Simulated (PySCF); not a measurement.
## Electronic structure of C6H9NSSi in real space

```json
{"atom": "C", "x (Å)": "3.4682", "y (Å)": "-1.4932", "z (Å)": "-0.6755"}
{"atom": "C", "x (Å)": "2.6907", "y (Å)": "-0.5956", "z (Å)": "-0.4913"}
{"atom": "C", "x (Å)": "1.7387", "y (Å)": "0.4108", "z (Å)": "-0.2948"}
{"atom": "C", "x (Å)": "1.8864", "y (Å)": "1.5040", "z (Å)": "0.3859"}
{"atom": "S", "x (Å)": "1.8608", "y (Å)": "2.8572", "z (Å)": "1.1615"}
{"atom": "Si", "x (Å)": "0.0363", "y (Å)": "0.1802", "z (Å)": "-1.1428"}
{"atom": "N", "x (Å)": "-1.1249", "y (Å)": "0.1536", "z (Å)": "0.1176"}
{"atom": "C", "x (Å)": "-0.8989", "y (Å)": "-0.4935", "z (Å)": "1.3899"}
{"atom": "C", "x (Å)": "-2.5291", "y (Å)": "0.3180", "z (Å)": "-0.1680"}
{"atom": "H", "x (Å)": "4.1706", "y (Å)": "-2.2554", "z (Å)": "-0.8313"}
{"atom": "H", "x (Å)": "-0.2914", "y (Å)": "1.3366", "z (Å)": "-1.9768"}
{"atom": "H", "x (Å)": "0.2062", "y (Å)": "-1.0380", "z (Å)": "-1.9503"}
{"atom": "H", "x (Å)": "0.1679", "y (Å)": "-0.5668", "z (Å)": "1.5845"}
{"atom": "H", "x (Å)": "-1.3303", "y (Å)": "-1.5005", "z (Å)": "1.4127"}
{"atom": "H", "x (Å)": "-1.3616", "y (Å)": "0.0949", "z (Å)": "2.1865"}
{"atom": "H", "x (Å)": "-3.0361", "y (Å)": "-0.6489", "z (Å)": "-0.2637"}
{"atom": "H", "x (Å)": "-3.0071", "y (Å)": "0.8758", "z (Å)": "0.6412"}
{"atom": "H", "x (Å)": "-2.6551", "y (Å)": "0.8672", "z (Å)": "-1.0968"}
```

Geometry: GFN2-xTB.

Theory: PBE0/pcSseg-1, SCF density, gas phase, non-relativistic (PySCF 2.14.0).

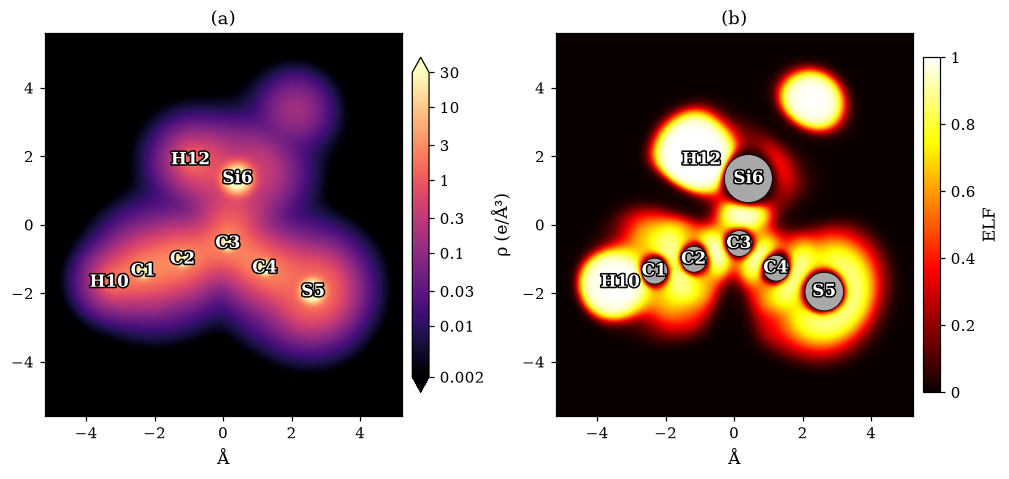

Figure 1. (a) electron density; (b) electron localisation function on the plane of atoms C4, C3 and Si6. Grey discs cover the atomic cores in the ELF map.

Question: Interpret the plot.

Answer: The section cuts through C, S, Si and H sites. C–C (1.20 Å): ρ is about 2.7 e/Å³ halfway; the ELF peaks at about 0.85 between the atoms; a multiple bond. C–S (1.56 Å): ρ at the midpoint is about 1.7 e/Å³; the ELF peaks at about 0.90 between the atoms (a covalent bond). C–Si (1.92 Å): ρ at the midpoint is about 0.83 e/Å³; the ELF peaks at about 0.95 between the atoms, as expected for a shared electron pair. C–H (1.05 Å): ρ is about 2.1 e/Å³ halfway; the ELF climbs to about 1 towards the hydrogen, as it does in any bond to H: a covalent bond by its length. C–C (1.30 Å): ρ is about 2.4 e/Å³ halfway; the ELF peaks at about 0.90 between the atoms: a short, multiple covalent bond. The ELF also peaks beside S5, away from the bonds: lone-pair regions.

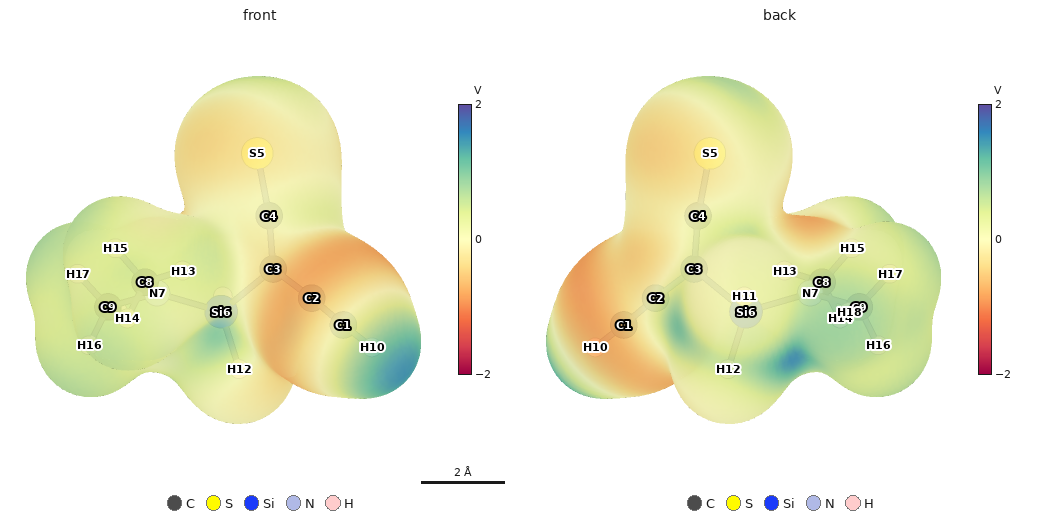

Figure 2. The molecular electrostatic potential painted on the density surface at 0.002 e/bohr³, seen from the front and from behind; the colour scale runs from red (negative) to blue (positive).

Question: Where is the surface potential most negative and most positive?

Answer: The most negative region (about −0.9 V) lies over C1 and C2, the most positive (about +1.5 V) over Si6 and H10.

Question: What dipole moment does the calculation give?

Answer: Its dipole moment is 1.87 D.

The PBE0/pcSseg-1 NMR shielding run behind this (18 atoms in its input) took 62 s of wall time on one thread of Arm Neoverse V1, with a peak memory of 0.96 GiB. The host was shared with other jobs.
